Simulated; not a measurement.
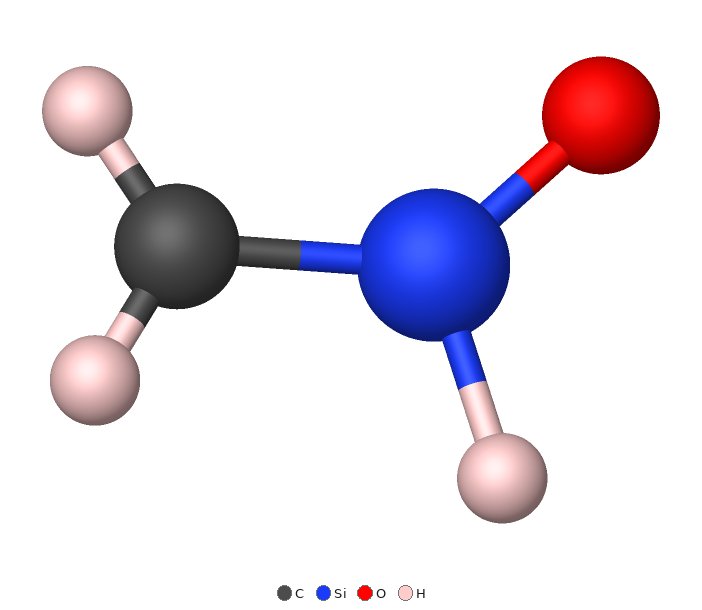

The species has charge −1 and is a spin singlet. Computed geometry: PBE0-D4/def2-TZVPD optimisation. No frequency run is at hand to confirm it as a minimum.

Give the structural formula.

SMILES: C=[SiH][O-]

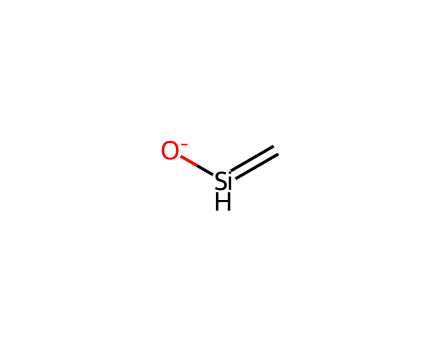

Timing: the PBE0-D4/def2-TZVPD relaxation behind this (6 atoms in its input) took 15 s on 2 threads of Arm Neoverse V2. The host was shared with other jobs. The program was a development build.
